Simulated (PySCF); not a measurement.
Spin–spin coupling calculation of C$_{3}$H$_{9}$BN$_{2}$

The run: spin–spin coupling calculation of C$_{3}$H$_{9}$BN$_{2}$. Method and program: PBE0/ANO-RCC-VDZP indirect spin-spin coupling, non-relativistic, IEF-PCM dichloromethane (PySCF 2.14.0).

The geometry comes from this level: GFN2-xTB. It belongs to a series of runs on one base structure; here: solvent dichloromethane; PBE0/ANO-RCC-VDZP; guess huckel; level_shift 0.1. Figures and captions count atoms from 1; the log counts them from 0 in places.

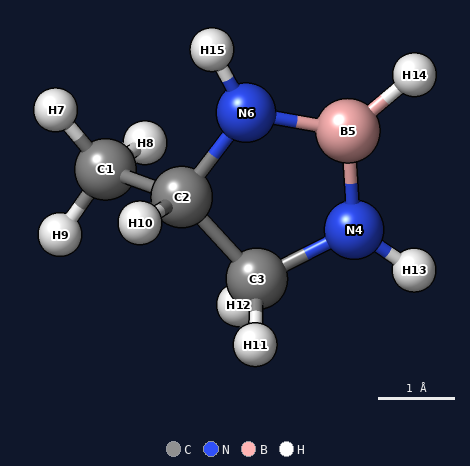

The structure (ball-and-stick view, seen at an oblique angle; atoms are numbered from 1 in the order of the input). Bond lengths as drawn: B–H 1.16 Å, B–N 1.40 Å, C–C 1.53 to 1.55 Å, C–H 1.09 to 1.10 Å, C–N 1.45 Å and H–N 1.00 Å.

Input file
```
{"job": {"kind": "j", "xc": "PBE0", "basis": "ANO-RCC-VDZP", "solvent": "dichloromethane", "scf": {"guess": "huckel", "level_shift": 0.1}}, "charge": 0, "multiplicity": 1}
C      1.726496    -0.251442     0.429302
C      0.554791     0.198800    -0.447262
C     -0.500353    -0.916914    -0.633723
N     -1.699293    -0.388990    -0.020407
B     -1.520949     0.917504     0.454242
N     -0.194406     1.273390     0.171088
H      2.430365     0.566808     0.569418
H      1.358051    -0.563043     1.403991
H      2.251431    -1.082604    -0.035828
H      0.953606     0.520398    -1.422164
H     -0.661885    -1.136603    -1.697700
H     -0.178443    -1.845670    -0.144549
H     -2.512319    -0.977457    -0.017867
H     -2.322214     1.581795     0.976378
H      0.310708     2.112019     0.393169
```

The first line tells a small driver script what to run in PySCF; the rest is the geometry in Å.

Machine: 1 CPU thread, shared host.

Run as:
```bash
OMP_NUM_THREADS=1 python <driver script> task.json out
```

Log
```
final grid: 115168 points
cycle   1  E = -253.0263612759  dE = -1.681e+00  |g| = 1.939e+00  |ddm| = 5.277e+00
cycle   2  E = -253.1561946075  dE = -1.298e-01  |g| = 1.712e+00  |ddm| = 3.306e+00
cycle   3  E = -253.9260757032  dE = -7.699e-01  |g| = 1.449e-01  |ddm| = 1.852e+00
cycle   4  E = -253.9320974422  dE = -6.022e-03  |g| = 6.663e-02  |ddm| = 3.181e-01
cycle   5  E = -253.9331934088  dE = -1.096e-03  |g| = 9.696e-03  |ddm| = 8.225e-02
cycle   6  E = -253.9332259073  dE = -3.250e-05  |g| = 3.683e-03  |ddm| = 2.110e-02
cycle   7  E = -253.9332302408  dE = -4.334e-06  |g| = 9.771e-04  |ddm| = 7.662e-03
cycle   8  E = -253.9332305879  dE = -3.471e-07  |g| = 3.606e-04  |ddm| = 2.265e-03
cycle   9  E = -253.9332306318  dE = -4.388e-08  |g| = 9.075e-05  |ddm| = 8.070e-04
cycle  10  E = -253.9332306366  dE = -4.803e-09  |g| = 2.306e-05  |ddm| = 3.020e-04
cycle  11  E = -253.9332306371  dE = -5.282e-10  |g| = 1.704e-05  |ddm| = 1.166e-04
level shift removed, Fock matrix diagonalised once more
converged SCF energy = -253.9332306371

Indirect spin-spin couplings (Hz)
  i      j    bonds     total        FC       PSO       DSO        SD
  0 C    1 C    1     71.670    71.991    -0.550     0.229         -
  0 C    2 C    2     -0.761    -0.633    -0.150     0.022         -
  0 C    3 N    3     -0.355    -0.375     0.006     0.018    -0.005
  0 C    4 B    3      0.655     0.664     0.075    -0.074    -0.010
  0 C    5 N    2     -0.679    -0.894     0.177    -0.006     0.044
  0 C    6 H    1     99.853    98.064     1.112     0.677         -
  0 C    7 H    1    105.119   103.423     0.974     0.723         -
  0 C    8 H    1     98.515    96.747     1.095     0.674         -
  0 C    9 H    2      1.249     1.318     0.051    -0.120         -
  0 C   10 H    3      6.482     6.580     0.207    -0.305         -
  0 C   11 H    3     11.213    11.103    -0.101     0.211         -
  0 C   12 H    4     -0.308    -0.203     0.287    -0.391         -
  0 C   13 H    4     -0.401    -0.336     0.208    -0.274         -
  0 C   14 H    3      0.840     0.790     0.110    -0.059         -
  1 C    2 C    1     77.458    77.586    -0.402     0.274         -
  1 C    3 N    2     -2.587    -2.722     0.118    -0.015     0.032
  1 C    4 B    2     -3.254    -3.087    -0.117    -0.012    -0.038
  1 C    5 N    1    -27.063   -26.536     0.164    -0.114    -0.576
  1 C    6 H    2     -4.979    -4.982     0.056    -0.053         -
  1 C    7 H    2     -7.001    -7.029     0.050    -0.022         -
  1 C    8 H    2     -3.072    -3.128     0.099    -0.043         -
  1 C    9 H    1    117.476   115.954     0.374     1.148         -
  1 C   10 H    2     -2.373    -2.316    -0.047    -0.010         -
  1 C   11 H    2     -3.946    -3.989     0.042     0.002         -
  1 C   12 H    3      8.779     8.941     0.445    -0.607         -
  1 C   13 H    3      4.991     5.145     0.263    -0.416         -
  1 C   14 H    2      4.780     4.750     0.413    -0.383         -
  2 C    3 N    1    -26.643   -25.927    -0.017    -0.101    -0.597
  2 C    4 B    2     -4.732    -4.578    -0.092    -0.027    -0.035
  2 C    5 N    2     -3.368    -3.526     0.133    -0.012     0.038
  2 C    6 H    3     12.410    12.539     0.271    -0.400         -
  2 C    7 H    3      3.855     3.887    -0.122     0.089         -
  2 C    8 H    3      2.362     2.322    -0.032     0.071         -
  2 C    9 H    2     -1.106    -1.045    -0.031    -0.029         -
  2 C   10 H    1    111.222   109.759     0.503     0.960         -
  2 C   11 H    1    116.334   114.912     0.426     0.996         -
  2 C   12 H    2      5.454     5.423     0.504    -0.474         -
  2 C   13 H    3      5.033     5.193     0.286    -0.447         -
  2 C   14 H    3      8.554     8.725     0.470    -0.642         -
  3 N    4 B    1    -77.441   -79.403     2.244    -0.122    -0.161
  3 N    5 N    2      3.159     2.616     0.176     0.005     0.362
  3 N    6 H    4     -0.213    -0.271    -0.090     0.138     0.009
  3 N    9 H    3     -1.561    -1.633    -0.089     0.140     0.022
  3 N   10 H    2      0.268     0.360    -0.173     0.063     0.019
  3 N   11 H    2      0.238     0.359    -0.191     0.055     0.014
  3 N   12 H    1    -72.703   -69.477    -2.604    -0.377    -0.245
  3 N   13 H    2     -6.214    -6.573     0.276     0.082     0.000
  3 N   14 H    3     -5.164    -5.137    -0.291     0.275    -0.011
  4 B    5 N    1    -77.091   -79.041     2.227    -0.125    -0.152
  4 B    6 H    4     -0.305    -0.220     0.306    -0.386    -0.006
  4 B    9 H    3      2.070     2.339     0.312    -0.537    -0.043
  4 B   10 H    3      1.551     1.816     0.306    -0.526    -0.045
  4 B   11 H    3      2.402     2.670     0.326    -0.550    -0.044
  4 B   12 H    2     14.196    15.210     0.000    -0.954    -0.060
  4 B   13 H    1     94.678    94.376    -1.137     1.143     0.296
  4 B   14 H    2     13.981    14.976    -0.020    -0.919    -0.057
  5 N    6 H    3     -1.105    -1.059    -0.047    -0.015     0.016
  5 N    7 H    3     -1.368    -1.411     0.042    -0.030     0.031
  5 N    8 H    3     -5.536    -5.648    -0.055     0.177    -0.011
  5 N    9 H    2     -0.370    -0.312    -0.112     0.036     0.018
  5 N   10 H    3     -1.173    -1.243    -0.081     0.128     0.023
  5 N   11 H    3     -1.082    -1.174    -0.079     0.147     0.024
  5 N   12 H    3     -4.874    -4.860    -0.279     0.275    -0.009
  5 N   13 H    2     -6.157    -6.507     0.274     0.076     0.000
  5 N   14 H    1    -72.895   -69.644    -2.600    -0.404    -0.246
  6 H    7 H    2    -18.607   -18.265     2.148    -2.491         -
  6 H    8 H    2    -19.373   -18.999     2.236    -2.610         -
  6 H    9 H    3      3.326     3.319     0.292    -0.285         -
  6 H   12 H    5      0.307     0.728     1.273    -1.695         -
  6 H   13 H    5     -0.186     0.062     0.725    -0.973         -
  7 H    8 H    2    -18.466   -18.094     2.180    -2.551         -
  7 H    9 H    3     10.788    11.561     1.985    -2.759         -
  7 H   10 H    4     -0.677    -0.267     1.181    -1.591         -
  7 H   11 H    4     -0.223    -0.614    -0.915     1.306         -
  7 H   14 H    4     -0.347    -0.220     0.484    -0.612         -
  8 H    9 H    3      1.933     1.913     0.318    -0.297         -
  8 H   10 H    4     -0.478    -0.388     0.325    -0.415         -
  8 H   11 H    4     -0.161    -0.532    -0.835     1.205         -
  8 H   12 H    5     -0.270     0.041     1.017    -1.329         -
  8 H   13 H    5      0.181     0.531     0.972    -1.322         -
  8 H   14 H    4     -0.954    -0.500     1.326    -1.780         -
  9 H   10 H    3     11.448    11.142    -0.413     0.719         -
  9 H   11 H    3      5.011     5.536     1.325    -1.850         -
  9 H   12 H    4     -0.649    -0.095     1.651    -2.204         -
  9 H   13 H    4     -1.248    -0.777     1.160    -1.631         -
  9 H   14 H    3      0.830     0.979     0.757    -0.906         -
 10 H   11 H    2    -14.994   -14.701     1.697    -1.990         -
 10 H   12 H    3      0.824     1.002     0.885    -1.063         -
 10 H   13 H    4     -1.440    -0.968     1.157    -1.629         -
 10 H   14 H    4     -0.764    -0.198     1.662    -2.227         -
 11 H   12 H    3      0.948     1.084     0.810    -0.945         -
 11 H   13 H    4     -1.397    -0.923     1.174    -1.649         -
 11 H   14 H    4     -0.572     0.021     1.709    -2.302         -
 12 H   13 H    3      1.595     1.971     0.778    -1.154         -
 12 H   14 H    4      1.960     2.636     2.175    -2.851         -
 13 H   14 H    3      1.518     1.873     0.727    -1.082         -
```

Results in brief

- outcome: converged
- total energy: −253.933231 hartree
- HOMO: −5.78 eV
- LUMO: 0.57 eV
- dipole moment: 1.57 D
- wall time: 22 s
- peak memory: 0.84 GiB

Remarks

Settings chosen away from the usual ones: solvent dichloromethane; PBE0/ANO-RCC-VDZP; guess huckel; level_shift 0.1.

Hardware: one thread of Arm Neoverse V2. The machine was shared with other jobs.
